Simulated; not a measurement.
Single-point calculation of CuI

System: CuI (slab, 4 atoms in the cell).
Method: DFT, b3-lyp, plane waves, PAW.

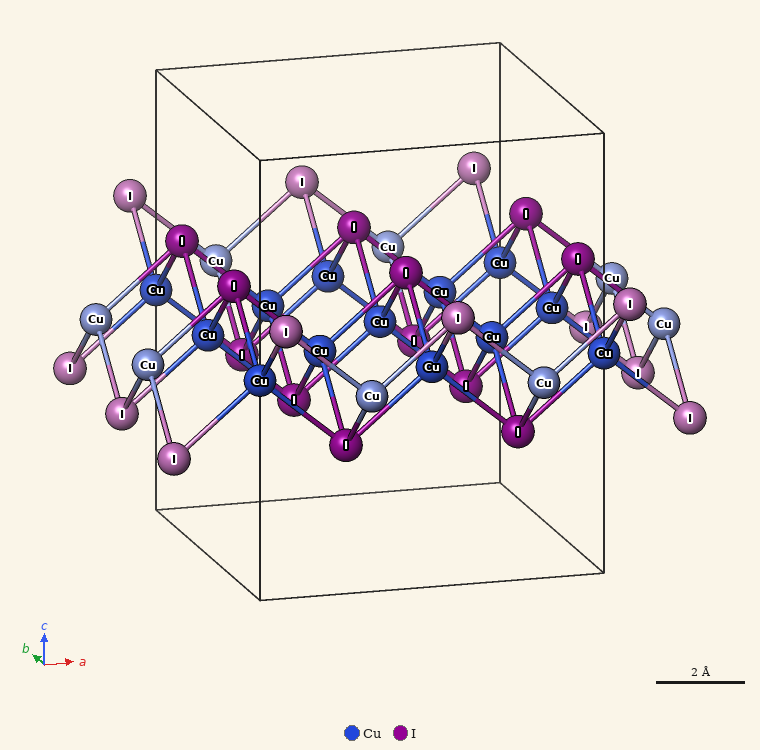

*The input geometry (ball-and-stick view of the 2 × 2 repeat of the cell, with the vacuum cut short, seen slightly off an axis; neighbours outside the cell are drawn fainter).*

Near neighbours in the crystal (not all of them lie inside the picture): Cu has 4 I at 2.65 Å; I has 4 Cu at 2.65 Å.

**Input file**
```yaml
crystal:
  lattice:
    - [4.088646495, 0.0, 0.0]
    - [0.0, 4.088646495, 0.0]
    - [0.0, 0.0, 19.376]
  atoms:
    - { symbol: Cu, position: [0.0, 0.0, 0.5] }
    - { symbol: Cu, position: [0.5, 0.5, 0.5] }
    - { symbol: I, position: [0.0, 0.5, 0.5871176197] }
    - { symbol: I, position: [0.5, 0.0, 0.4128823803] }
kpoints:
  mp_grid: { grid: [9, 9, 1] }
  band_path:
    path:
      - [0.0, 0.0, 0.0]
      - [0.0, 0.5, 0.0]
      - [0.5, 0.5, 0.0]
      - [0.0, 0.0, 0.0]
      - [0.0, 0.0, 0.5]
      - [0.0, 0.5, 0.5]
      - [0.5, 0.5, 0.5]
      - [0.0, 0.0, 0.5]
      - [0.0, 0.5, 0.0]
    npoints: 8
scf:
  occupations: { method: fermi_dirac, width: 0.05 }
  max_iter: 60
hamiltonian:
  xc: b3-lyp
  pseudopotentials: { kind: paw }
output:
  forces: true
  stress: true
  eigenvalues: true
  efg: { contact_densities: true }
  populations: true
efield:
  axis: 3
  amplitude: 0
  dipole_correction: true
```

Run as:
```bash
dft run input.yaml --threads 2 --pin off --max-ram 5120MiB --backend cpu --events-out ev --progress --plain --runs-dir out
```

**The program's output**
```
Error: YAML parse error: error: line 29 column 7: hamiltonian.xc: unknown variant `b3-lyp`, expected one of `lda`, `lda-pw`, `pw92`, `pbe`, `pbesol`, `rpbe`, `revpbe`, `blyp`, `pbe0`, `revpbe0`, `b3lyp`, `b3lyp5`, `hse06`, `wpbeh`, `hiss`, `lc_wpbe`, `cam_b3lyp`, `hf`, `r2scan`, `r2scanh`, `r2scan0`, `r2scan50`
  --> <input>:29:7
   |
27 |   max_iter: 60
28 | hamiltonian:
29 |   xc: b3-lyp
   |       ^ hamiltonian.xc: unknown variant `b3-lyp`, expected one of `lda`, `lda-pw`, `pw92`, `pbe`, `pbesol`, `rpbe`, `revpbe`, `blyp`, `pbe0`, `revpbe0`, `b3lyp`, `b3lyp5`, `hse06`, `wpbeh`, `hiss`, `lc_wpbe`, `cam_b3lyp`, `hf`, `r2scan`, `r2scanh`, `r2scan0`, `r2scan50`
30 |   pseudopotentials: { kind: paw }
31 | output:
   |
```

**Outcome**

| quantity | value |
| --- | --- |
| outcome | refused by the program |
| hardware | 2 threads of Arm Neoverse V1, 24 GiB of memory available, shared host |

**What went wrong**

A setting was made wrong on purpose: an unknown functional (`hamiltonian.xc`). The program refused the input: “YAML parse error: error: line 29 column 7: hamiltonian.xc: unknown variant `b3-lyp`, expected one of `lda`, `lda-pw`, `pw92`, `pbe`, `pbesol`, `rpbe`, `revpbe`, `blyp`, `pbe0`, `revpbe0`, `b3lyp`, `b3lyp5`, `hse06`, `wpbeh`, `hiss`, `lc_wpbe`, `cam_b3lyp`, `hf`, `r2scan`, `r2scanh`, `r2scan0`, `r2scan50` …”

Run time: the run behind this (4 atoms in its input) lasted 0.02 s of wall time on 2 threads of Arm Neoverse V1. The machine was shared, so the time is rough. The program was a development build.
